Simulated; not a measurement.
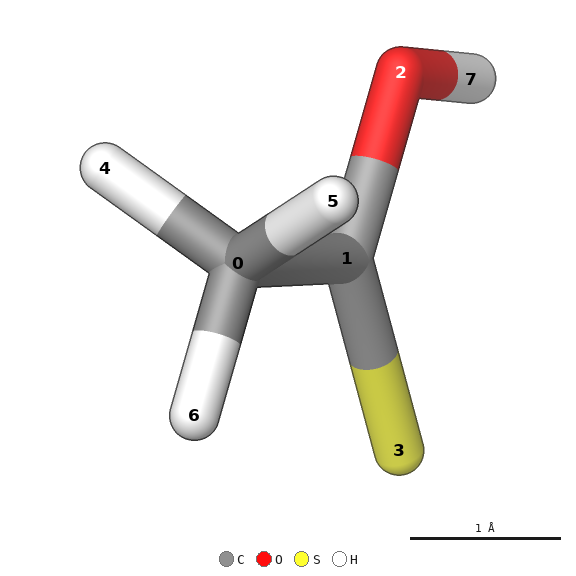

The structure as it stands in the input. Atoms are numbered from 0, in the order of the input.

Input file:

```yaml
crystal:
  periodic: [false, false, false]
  atoms:
    - {symbol: C, position_ang: [0.140526, 0.959094, -0.063273]}
    - {symbol: C, position_ang: [-0.070079, -0.507506, -0.199488]}
    - {symbol: O, position_ang: [-0.071266, -1.105456, 0.990068]}
    - {symbol: S, position_ang: [-0.277172, -1.320863, -1.593522]}
    - {symbol: H, position_ang: [1.088790, 1.143667, 0.449433]}
    - {symbol: H, position_ang: [-0.649608, 1.382583, 0.563254]}
    - {symbol: H, position_ang: [0.143176, 1.442775, -1.034968]}
    - {symbol: H, position_ang: [-0.212268, -2.051294, 0.832698]}
basis:
  gaussian: {orbitals: "6-31G*"}
hamiltonian: {xc: {name: r2SCAN}, dispersion: d4}
md: {timestep: 2 fs, n_steps: 20, ensemble: nve, temperature: 500, initial_velocities: maxwell_boltzmann, seed: 267}
```

It was started with:

```sh
dft run in.yaml --threads 2 --pin off --events-out ev --progress --plain --max-ram 4352MiB
```

Output (its end):

```
mean field -15017.59486151 eV, -551.8864318691 hartree, gradient 2.5e-5 eV, S^2 0.000000; 1 other end points of the search recorded, 0 dependent functions left out
the calculation of the forces begins
reference -15017.59486796 eV, -551.8864321060 hartree; 20, 20 occupied and 52, 52 virtual orbitals, 855 factors
md step    20: t =    40.00 fs  T =   172.1 K  F+E_penalty+E_count = -15017.62905483 eV  E_kin = 0.133457 eV  conserved = -15017.49559829 eV  (50 SCF iters, 3 dispersion substeps)
Total energy: -15017.62906127 eV, -551.8876886872 hartree
Atom 0 at     0.160844     0.956966    -0.065496 Å, force    -0.191836    -1.228436     0.170984 eV/Å
Atom 1 at    -0.121330    -0.496074    -0.203457 Å, force     1.004943     0.363404     0.161974 eV/Å
Atom 2 at    -0.112596    -1.098680     0.991313 Å, force     0.246938     3.165903     0.811292 eV/Å
Atom 3 at    -0.246902    -1.320828    -1.586430 Å, force    -0.349792    -0.668712    -1.132987 eV/Å
Atom 4 at     1.209560     1.132128    -0.311417 Å, force     0.113948     0.170298     0.159873 eV/Å
Atom 5 at    -0.070852     1.096273     0.980982 Å, force     0.055153     1.255658     0.297300 eV/Å
Atom 6 at    -0.466069     1.442315    -0.788108 Å, force    -0.354060     0.871947    -0.116735 eV/Å
Atom 7 at    -0.240698    -1.972513     0.757406 Å, force    -0.525293    -3.930061    -0.351701 eV/Å
Dipole moment:     0.061952     0.182476     0.356054 e Å
```

Self-consistency was reached.

Time and hardware: the run behind this (8 atoms in its input) needed 48 s of wall time on 2 threads of Arm Neoverse V1. The host was shared with other jobs. The program was a development build.
